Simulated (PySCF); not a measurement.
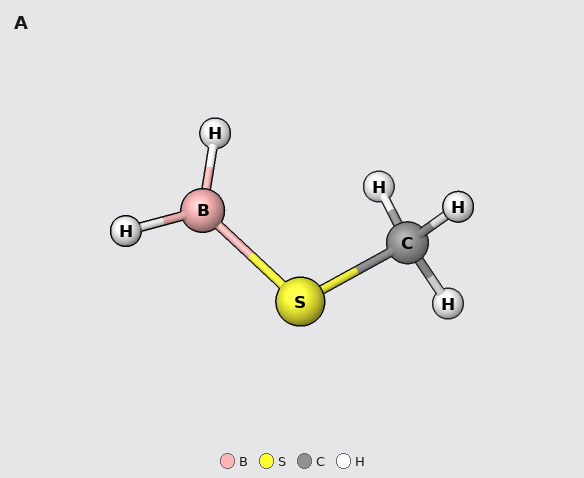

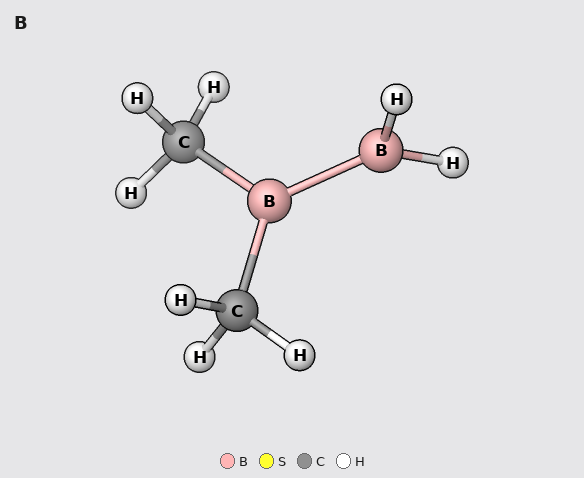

Two related species, optimised with GFN2-xTB; properties computed with PySCF 2.14.0. Both: charge 0, singlet.

**What are A and B?**

A is CH5BS (BSC), B is C2H8B2 (BB(C)C).

Compare them. With ωB97X-D/def2-SVPD: dipole moment (D), HOMO–LUMO gap (eV), HOMO energy (Kohn–Sham orbital) (eV), lowest vertical singlet excitation (eV), mean static polarisability (bohr³).

```tsv
quantity	A	B
dipole moment (D)	1.72	0.56
HOMO–LUMO gap (eV)	10.52	10.24
HOMO energy (Kohn–Sham orbital) (eV)	−9.72	−9.78
lowest vertical singlet excitation (eV)	6.17	4.86
mean static polarisability (bohr³)	49.0	54.4
```

Each is one conformer, and no frequency run is at hand to confirm it as a minimum.

The geometry is semi-empirical. Around B such bond lengths and angles can be off by a tenth of an ångström or more and by several degrees, and values that hang on the shape move with them.

Of two timed runs behind this (TDDFT wB97X-D/def2-SVPD; inputs of 8 to 12 atoms), the shorter took 12 s of wall time and the longer 24 s, on one thread of Arm Neoverse N1. The hosts were shared, so the times are rough.
